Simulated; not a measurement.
Geometry relaxation of SiH₅F

- system: SiH₅F
- method: RKS PBE-D4/def2-SVP

The input holds or restrains some coordinates. It belongs to a series of runs on one base structure; here: pulled along the bonds that form and break, towards end B. Figures and captions count atoms from 1; the log counts them from 0 in places.

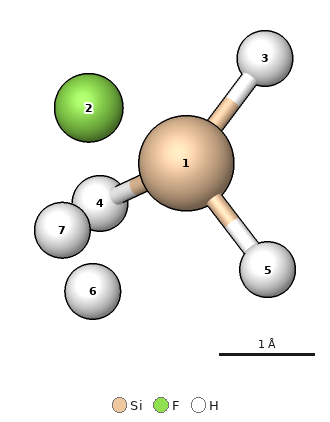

**Figure 1.** The structure as given in the input (ball-and-stick view, seen at a tilt; atoms are numbered from 1 in the order of the input).

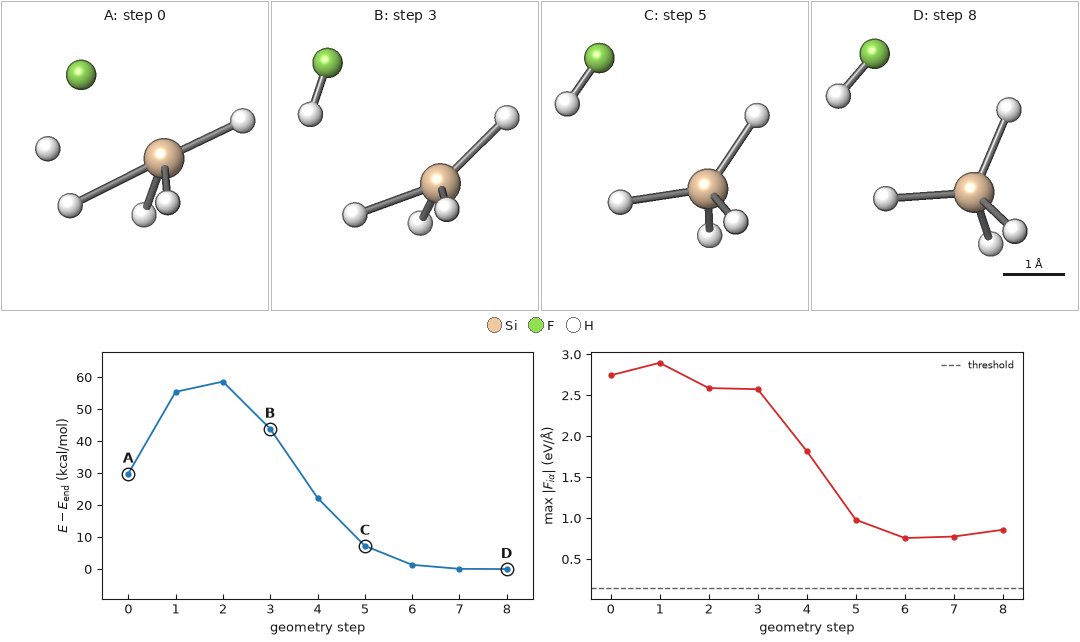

**Figure 2.** Frames of the restrained relaxation (ball-and-stick view, seen at a tilt) above the curves, on which the letters mark them (the first geometry is step 0 here and step 1 in the log).

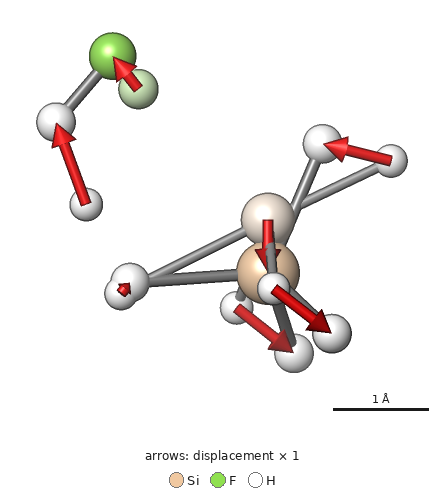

**Figure 3.** Start (faint) and end (solid) with the displacements as red arrows, at true length (ball-and-stick view, seen at a tilt). The two geometries are laid on each other by the best rigid fit. After 8 geometry steps the energy has fallen by 29.8 kcal/mol. Largest force component: 2.7 eV/Å at the start, 0.86 eV/Å at the end. The largest move after the best rigid fit is that of H7, 0.92 Å. By element the largest moves are H 0.92 Å, Si 0.56 Å, F 0.44 Å. Among the contacts that change: F2–H7 1.348 → 0.930 Å, Si1–H6 1.760 → 1.477 Å, Si1–H4 1.459 → 1.506 Å, Si1–H3 1.460 → 1.490 Å. New bonds form: F2–H7 (1.35 → 0.93 Å). Among the angles that change: H3–Si1–H6 178.9° → 117.8°, H4–Si1–H6 70.0° → 106.1°. (Atoms are counted from 1 in the order of the input.)

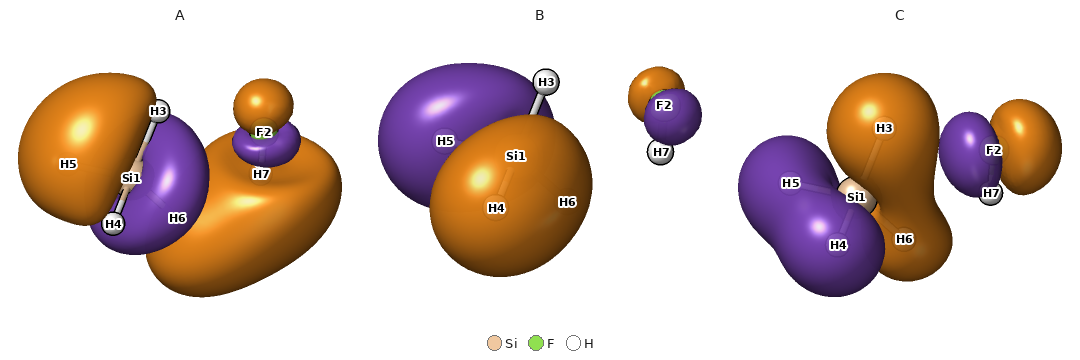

**Figure 4.** Three frontier orbitals at ±0.08 Å⁻³ᐟ² (orange and purple are the two phases). B is the HOMO−1 (−8.29 eV). It lies mainly on Si1 (45 %), H4 (25 %) and H5 (25 %). C is the HOMO (−7.74 eV). Its weight (Hirshfeld) is mainly on Si1 (30 %), F2 (25 %), H3 (15 %), H4 (10 %) and H5 (10 %). A is the LUMO (0.04 eV). Its weight (Hirshfeld) is mainly on Si1 (35 %), H7 (25 %), H6 (15 %) and F2 (10 %). The HOMO–LUMO gap is 7.78 eV between the orbital energies.

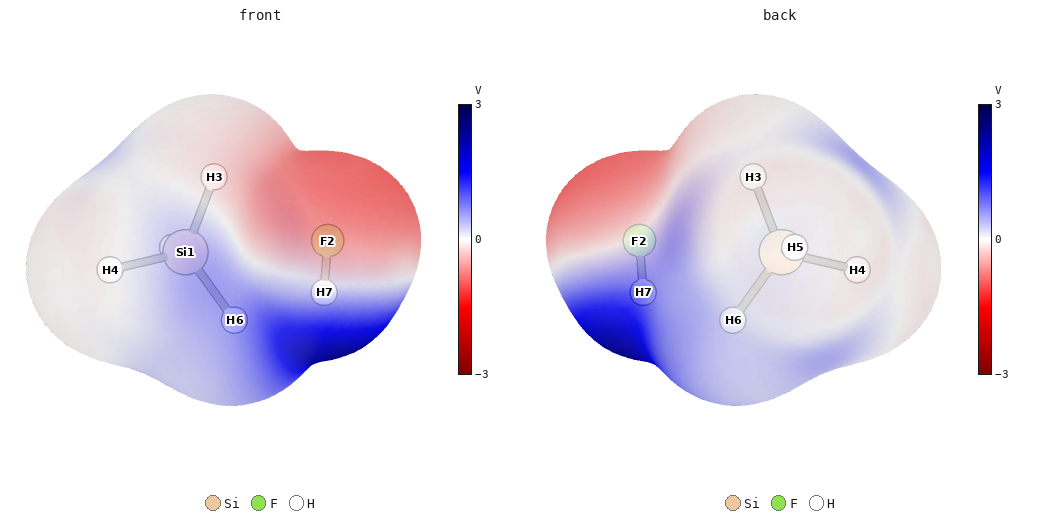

**Figure 5.** The molecular electrostatic potential painted on the density surface at 0.001 e/bohr³, seen at a tilt and from behind; red is negative and blue positive.

The input and output of the run follow.

### Input file
```yaml
crystal:
  periodic: [false, false, false]
  atoms:
    - { symbol: Si, position_ang: [0.0, 0.0, 0.0] }
    - { symbol: F, position_ang: [0.0, 0.0, 1.94] }
    - { symbol: H, position_ang: [1.3768, 0.0, -0.4862] }
    - { symbol: H, position_ang: [-0.6877, 1.1914, -0.4862] }
    - { symbol: H, position_ang: [-0.6877, -1.1914, -0.4862] }
    - { symbol: H, position_ang: [-1.6702, 0.0, 0.555] }
    - { symbol: H, position_ang: [-1.2655, 0.0, 1.4751] }
basis:
  gaussian: { orbitals: def2-SVP }
hamiltonian:
  xc: pbe
  dispersion: d4
relax:
  f_tol: 0.15
  max_steps: 25
  restrain:
    - { distance: [0, 5], at: 1.46, k: 30.0 }
    - { distance: [6, 1], at: 0.92, k: 30.0 }
    - { distance: [0, 1], at: 2.79, k: 30.0 }
    - { distance: [6, 5], at: 1.86, k: 30.0 }
output:
  orbitals: {}
```

Command:
```bash
dft run input.yaml --threads 1 --pin off --max-ram 2048MiB --backend cpu --events-out ev --progress --plain --runs-dir out
```

### The program's output
```
The last accepted step is kept in [file] (removed where the run ends without a failure and the disk answers)
Engine: dft, x86_64-unknown-linux-gnu
Functional definition: PBE
  parameter kappa = 0.804
  parameter beta = 0.06672455060314922
  exchange = pbe_x(kappa = kappa, mu = beta*pi^2/3)
  correlation = pbe_c(beta = beta)
634 factors; their error is unknown
mean field evaluation 1: about -10660.5950 eV, gradient 2.7e1 eV
mean field evaluation 2: about -10656.9488 eV, gradient 5.7e1 eV
mean field evaluation 4: about -10662.0450 eV, gradient 1.8e0 eV
mean field evaluation 8: about -10662.0098 eV, gradient 3.1e-2 eV
mean field -10662.00979168 eV, -391.8216328743 hartree, gradient 3.0e-5 eV, S^2 0.000000; 0 other end points of the search recorded, 0 dependent functions left out
the calculation of the forces begins
reference -10662.00981974 eV, -391.8216339057 hartree; 14, 14 occupied and 43, 43 virtual orbitals, 634 factors
relax step   1: F+E_penalty+E_count = -10662.09090228 eV  Δ(F+E_penalty+E_count) = +0.000e0 eV  max|allowed force component| = 2.745e0 eV/Å  E_restraint = 25.89873381 eV  max|allowed force component, restraints' pulls added| = 2.574e1 eV/Å  Δτ_max = 0.0000 Å  (24 SCF iters, accepted)
  distance Si 0 - H 5 = 1.7600 Å
  distance H 6 - F 1 = 1.3482 Å
  distance Si 0 - F 1 = 1.9400 Å
  distance H 6 - H 5 = 1.0052 Å
these checks for a lower state are left out or cut short: starts, cluster_reference, orbital_swaps, neighbouring_geometries, increment
634 factors; their error is unknown
mean field evaluation 16: about -10660.1491 eV, gradient 1.3e1 eV
mean field -10660.90512289 eV, -391.7810370452 hartree, gradient 5.5e-6 eV, S^2 0.000000; 0 other end points of the search recorded, 0 dependent functions left out
the calculation of the forces begins
reference -10660.90515143 eV, -391.7810380940 hartree; 14, 14 occupied and 43, 43 virtual orbitals, 634 factors
relax step   2: F+E_penalty+E_count = -10660.98017489 eV  Δ(F+E_penalty+E_count) = +1.111e0 eV  max|allowed force component| = 2.897e0 eV/Å  E_restraint = 11.75086006 eV  max|allowed force component, restraints' pulls added| = 1.635e1 eV/Å  Δτ_max = 0.1949 Å  (34 SCF iters, accepted)
  distance Si 0 - H 5 = 1.6840 Å
  distance H 6 - F 1 = 1.1899 Å
  distance Si 0 - F 1 = 2.1673 Å
  distance H 6 - H 5 = 1.3378 Å
these checks for a lower state are left out or cut short: starts, cluster_reference, orbital_swaps, neighbouring_geometries, increment
634 factors; their error is unknown
mean field evaluation 32: about -10660.7692 eV, gradient 2.0e-5 eV
mean field -10660.76919370 eV, -391.7760417395 hartree, gradient 2.0e-5 eV, S^2 0.000000; 0 other end points of the search recorded, 0 dependent functions left out
the calculation of the forces begins
reference -10660.76922169 eV, -391.7760427681 hartree; 14, 14 occupied and 43, 43 virtual orbitals, 634 factors
relax step   3: F+E_penalty+E_count = -10660.84119241 eV  Δ(F+E_penalty+E_count) = +1.390e-1 eV  max|allowed force component| = 2.590e0 eV/Å  E_restraint = 3.12303861 eV  max|allowed force component, restraints' pulls added| = 8.543e0 eV/Å  Δτ_max = 0.1948 Å  (34 SCF iters, accepted)
  distance Si 0 - H 5 = 1.6030 Å
  distance H 6 - F 1 = 1.0094 Å
  distance Si 0 - F 1 = 2.4460 Å
  distance H 6 - H 5 = 1.6122 Å
these checks for a lower state are left out or cut short: starts, cluster_reference, orbital_swaps, neighbouring_geometries, increment
634 factors; their error is unknown
mean field -10661.41279863 eV, -391.7996937846 hartree, gradient 2.3e-5 eV, S^2 0.000000; 0 other end points of the search recorded, 0 dependent functions left out
the calculation of the forces begins
reference -10661.41282636 eV, -391.7996948034 hartree; 14, 14 occupied and 43, 43 virtual orbitals, 634 factors
relax step   4: F+E_penalty+E_count = -10661.48187841 eV  Δ(F+E_penalty+E_count) = -6.407e-1 eV  max|allowed force component| = 2.575e0 eV/Å  E_restraint = 0.17604297 eV  max|allowed force component, restraints' pulls added| = 3.534e0 eV/Å  Δτ_max = 0.1949 Å  (32 SCF iters, accepted)
  distance Si 0 - H 5 = 1.5235 Å
  distance H 6 - F 1 = 0.9006 Å
  distance Si 0 - F 1 = 2.7224 Å
  distance H 6 - H 5 = 1.8075 Å
these checks for a lower state are left out or cut short: starts, cluster_reference, orbital_swaps, neighbouring_geometries, increment
634 factors; their error is unknown
mean field -10662.35063099 eV, -391.8341584881 hartree, gradient 6.6e-6 eV, S^2 0.000000; 0 other end points of the search recorded, 0 dependent functions left out
the calculation of the forces begins
reference -10662.35065840 eV, -391.8341594955 hartree; 14, 14 occupied and 43, 43 virtual orbitals, 634 factors
relax step   5: F+E_penalty+E_count = -10662.41856510 eV  Δ(F+E_penalty+E_count) = -9.367e-1 eV  max|allowed force component| = 1.820e0 eV/Å  E_restraint = 0.03564476 eV  max|allowed force component, restraints' pulls added| = 1.128e0 eV/Å  Δτ_max = 0.1949 Å  (26 SCF iters, accepted)
  distance Si 0 - H 5 = 1.4911 Å
  distance H 6 - F 1 = 0.9364 Å
  distance Si 0 - F 1 = 2.7836 Å
  distance H 6 - H 5 = 1.8269 Å
these checks for a lower state are left out or cut short: starts, cluster_reference, orbital_swaps, neighbouring_geometries, increment
634 factors; their error is unknown
mean field -10663.00177771 eV, -391.8580876888 hartree, gradient 7.0e-6 eV, S^2 0.000000; 0 other end points of the search recorded, 0 dependent functions left out
the calculation of the forces begins
reference -10663.00180493 eV, -391.8580886889 hartree; 14, 14 occupied and 43, 43 virtual orbitals, 634 factors
relax step   6: F+E_penalty+E_count = -10663.06903716 eV  Δ(F+E_penalty+E_count) = -6.505e-1 eV  max|allowed force component| = 9.808e-1 eV/Å  E_restraint = 0.01707941 eV  max|allowed force component, restraints' pulls added| = 8.560e-1 eV/Å  Δτ_max = 0.1998 Å  (29 SCF iters, accepted)
  distance Si 0 - H 5 = 1.4787 Å
  distance H 6 - F 1 = 0.9340 Å
  distance Si 0 - F 1 = 2.7993 Å
  distance H 6 - H 5 = 1.8375 Å
these checks for a lower state are left out or cut short: starts, cluster_reference, orbital_swaps, neighbouring_geometries, increment
634 factors; their error is unknown
mean field evaluation 64: about -10663.2600 eV, gradient 1.3e-5 eV
mean field -10663.25995148 eV, -391.8675753997 hartree, gradient 1.3e-5 eV, S^2 0.000000; 0 other end points of the search recorded, 0 dependent functions left out
the calculation of the forces begins
reference -10663.25997948 eV, -391.8675764287 hartree; 14, 14 occupied and 43, 43 virtual orbitals, 634 factors
relax step   7: F+E_penalty+E_count = -10663.32709773 eV  Δ(F+E_penalty+E_count) = -2.581e-1 eV  max|allowed force component| = 7.581e-1 eV/Å  E_restraint = 0.01265835 eV  max|allowed force component, restraints' pulls added| = 3.270e-1 eV/Å  Δτ_max = 0.1994 Å  (25 SCF iters, accepted)
  distance Si 0 - H 5 = 1.4783 Å
  distance H 6 - F 1 = 0.9302 Å
  distance Si 0 - F 1 = 2.8086 Å
  distance H 6 - H 5 = 1.8522 Å
these checks for a lower state are left out or cut short: starts, cluster_reference, orbital_swaps, neighbouring_geometries, increment
634 factors; their error is unknown
mean field -10663.31461334 eV, -391.8695841862 hartree, gradient 1.3e-5 eV, S^2 0.000000; 0 other end points of the search recorded, 0 dependent functions left out
the calculation of the forces begins
reference -10663.31464149 eV, -391.8695852204 hartree; 14, 14 occupied and 43, 43 virtual orbitals, 634 factors
relax step   8: F+E_penalty+E_count = -10663.38154030 eV  Δ(F+E_penalty+E_count) = -5.444e-2 eV  max|allowed force component| = 7.763e-1 eV/Å  E_restraint = 0.01520613 eV  max|allowed force component, restraints' pulls added| = 7.009e-1 eV/Å  Δτ_max = 0.1600 Å  (24 SCF iters, accepted)
  distance Si 0 - H 5 = 1.4807 Å
  distance H 6 - F 1 = 0.9382 Å
  distance Si 0 - F 1 = 2.8059 Å
  distance H 6 - H 5 = 1.8590 Å
these checks for a lower state are left out or cut short: starts, cluster_reference, orbital_swaps, neighbouring_geometries, increment
634 factors; their error is unknown
mean field -10663.31789315 eV, -391.8697047169 hartree, gradient 5.9e-6 eV, S^2 0.000000; 0 other end points of the search recorded, 0 dependent functions left out
the calculation of the forces begins
reference -10663.31792122 eV, -391.8697057483 hartree; 14, 14 occupied and 43, 43 virtual orbitals, 634 factors
relax step   9: F+E_penalty+E_count = -10663.38485201 eV  Δ(F+E_penalty+E_count) = -3.312e-3 eV  max|allowed force component| = 8.591e-1 eV/Å  E_restraint = 0.01050696 eV  max|allowed force component, restraints' pulls added| = 3.467e-2 eV/Å  Δτ_max = 0.0352 Å  (25 SCF iters, accepted)
  distance Si 0 - H 5 = 1.4771 Å
  distance H 6 - F 1 = 0.9296 Å
  distance Si 0 - F 1 = 2.8077 Å
  distance H 6 - H 5 = 1.8592 Å
634 factors; their error is unknown
mean field -10663.31789315 eV, -391.8697047169 hartree, gradient 5.9e-6 eV, S^2 0.000000; 1 other end points of the search recorded, 0 dependent functions left out
the calculation of the forces begins
reference -10663.31792122 eV, -391.8697057483 hartree; 14, 14 occupied and 43, 43 virtual orbitals, 634 factors
Total energy: -10663.38488007 eV, -391.8721664409 hartree
Atom 0 at    -0.400550     0.000136    -0.392942 Å, force     0.276490     0.000160    -0.859138 eV/Å
Atom 1 at     0.054875    -0.000663     2.377595 Å, force     0.409627    -0.000653     0.543467 eV/Å
Atom 2 at     0.986220     0.000520     0.151970 Å, force     0.010593     0.000068     0.009333 eV/Å
Atom 3 at    -0.591083     1.220693    -1.254949 Å, force     0.001801    -0.007443    -0.001872 eV/Å
Atom 4 at    -0.591021    -1.221192    -1.253890 Å, force     0.001860     0.007488    -0.001185 eV/Å
Atom 5 at    -1.520199     0.000701     0.570506 Å, force    -0.368176     0.000159     0.356958 eV/Å
Atom 6 at    -0.872542    -0.000195     2.313211 Å, force    -0.332196     0.000221    -0.047563 eV/Å
Dipole moment:    -0.267193     0.000100     0.059874 e Å
```

### Trajectory as extended XYZ (Å, eV, eV/Å), 9 frames, from step=1 to step=9
```
7
Properties=species:S:1:pos:R:3:forces:R:3 step=1 energy=-10662.09090
Si    0.0000    0.0000    0.0000   -0.9116   0.0000   2.0470
F     0.0000    0.0000    1.9400    1.7387   0.0000  -1.8713
H     1.3768    0.0000   -0.4862    1.1137   0.0000   0.4823
H    -0.6877    1.1914   -0.4862    0.2332   0.8453  -0.6180
H    -0.6877   -1.1914   -0.4862    0.2332  -0.8453  -0.6180
H    -1.6702    0.0000    0.5550   -0.6715   0.0000   2.7450
H    -1.2655    0.0000    1.4751   -1.7357   0.0000  -2.1670
7
Properties=species:S:1:pos:R:3:forces:R:3 step=2 energy=-10660.98018
Si   -0.0646    0.0000   -0.1022   -0.6669   0.0000   1.5072
F    -0.0422    0.0000    2.0650   -0.5550   0.0000  -1.6328
H     1.3807    0.0000   -0.4800    0.5628   0.0000   0.9093
H    -0.6928    1.2130   -0.5022    0.1136   1.5588  -1.3320
H    -0.6928   -1.2130   -0.5022    0.1136  -1.5588  -1.3320
H    -1.6718    0.0000    0.4005   -0.1270   0.0000   2.8973
H    -1.1508    0.0000    1.6327    0.5588   0.0000  -1.0170
7
Properties=species:S:1:pos:R:3:forces:R:3 step=3 energy=-10660.84119
Si   -0.1407    0.0000   -0.2418    0.2926   0.0000   0.7859
F    -0.1096    0.0000    2.2040   -0.7682   0.0000  -0.6578
H     1.3817    0.0000   -0.4598   -0.2485   0.0000   1.1523
H    -0.6939    1.2488   -0.5353   -0.0908   2.2060  -1.9713
H    -0.6939   -1.2488   -0.5353   -0.0908  -2.2060  -1.9713
H    -1.6507    0.0000    0.2965    0.0821   0.0000   2.5895
H    -1.0271    0.0000    1.7832    0.8236   0.0000   0.0728
7
Properties=species:S:1:pos:R:3:forces:R:3 step=4 energy=-10661.48188
Si   -0.2221    0.0000   -0.3669    0.4747   0.0000   0.4278
F    -0.1354    0.0000    2.3541    2.5752   0.0000   1.2517
H     1.3442    0.0000   -0.3859   -0.8838   0.0000   0.9474
H    -0.6863    1.3367   -0.6632    0.1649   1.0915  -1.8012
H    -0.6863   -1.3367   -0.6632    0.1649  -1.0915  -1.8012
H    -1.6031    0.0000    0.2765    0.0404   0.0000   2.2934
H    -0.9452    0.0000    1.9600   -2.5363   0.0000  -1.3179
7
Properties=species:S:1:pos:R:3:forces:R:3 step=5 energy=-10662.41856
Si   -0.2712    0.0000   -0.3528   -0.2915   0.0000  -0.7149
F    -0.0765    0.0000    2.4239    0.3753   0.0000   0.1906
H     1.2518    0.0000   -0.2789   -0.4490   0.0000   0.8298
H    -0.6566    1.3877   -0.8489    0.3620  -0.3781  -0.9465
H    -0.6566   -1.3877   -0.8489    0.3620   0.3781  -0.9465
H    -1.5844    0.0000    0.3536   -0.0081   0.0000   1.8199
H    -0.9408    0.0000    2.0634   -0.3508   0.0000  -0.2325
7
Properties=species:S:1:pos:R:3:forces:R:3 step=6 energy=-10663.06904
Si   -0.3206    0.0000   -0.3982   -0.4341  -0.0002  -0.3478
F    -0.0393   -0.0003    2.3870    0.3441  -0.0001   0.3807
H     1.1302    0.0000   -0.1396    0.3252   0.0000   0.6137
H    -0.6183    1.3162   -1.0314    0.0482   0.0164  -0.7408
H    -0.6182   -1.3162   -1.0315    0.0483  -0.0161  -0.7406
H    -1.5065   -0.0001    0.4851   -0.1496   0.0000   0.9808
H    -0.9617    0.0004    2.2400   -0.1821   0.0000  -0.1460
7
Properties=species:S:1:pos:R:3:forces:R:3 step=7 energy=-10663.32710
Si   -0.3848    0.0000   -0.3852    0.1701   0.0001  -0.7581
F     0.0293   -0.0011    2.3927    0.4177  -0.0010   0.4342
H     1.0404    0.0002    0.0384    0.0362   0.0001   0.3270
H    -0.5906    1.2697   -1.1615   -0.0226  -0.0874  -0.2714
H    -0.5902   -1.2698   -1.1615   -0.0227   0.0874  -0.2710
H    -1.5472   -0.0002    0.5281   -0.2257   0.0002   0.6302
H    -0.8914    0.0012    2.2604   -0.3531   0.0005  -0.0907
7
Properties=species:S:1:pos:R:3:forces:R:3 step=8 energy=-10663.38154
Si   -0.3980    0.0000   -0.3984    0.2864   0.0011  -0.7763
F     0.0625   -0.0003    2.3694   -0.0596  -0.0002   0.5657
H     0.9806    0.0003    0.1868   -0.0912   0.0000  -0.1559
H    -0.5977    1.2099   -1.2772    0.0413   0.0016   0.0679
H    -0.5977   -1.2101   -1.2767    0.0412  -0.0025   0.0676
H    -1.5092    0.0003    0.5801   -0.3624   0.0001   0.2525
H    -0.8748    0.0000    2.3275    0.1444   0.0000  -0.0216
7
Properties=species:S:1:pos:R:3:forces:R:3 step=9 energy=-10663.38485
Si   -0.4006    0.0001   -0.3929    0.2765   0.0002  -0.8591
F     0.0549   -0.0007    2.3776    0.4096  -0.0007   0.5435
H     0.9862    0.0005    0.1520    0.0106   0.0001   0.0093
H    -0.5911    1.2207   -1.2549    0.0018  -0.0074  -0.0019
H    -0.5910   -1.2212   -1.2539    0.0019   0.0075  -0.0012
H    -1.5202    0.0007    0.5705   -0.3682   0.0002   0.3570
H    -0.8725   -0.0002    2.3132   -0.3322   0.0002  -0.0476
```

### Results in brief

- outcome: converged under the restraints of the input
- total energy: −10663.3849 eV
- mean-field energy: −10663.3179 eV
- largest force (length of the vector) at the end, held atoms and coordinates included: 0.903 eV/Å
- hardware: 1 thread of Intel Xeon (Granite Rapids), 32 GiB of memory available, shared host
- wall time: 5.7 s
- peak memory: 0.12 GiB
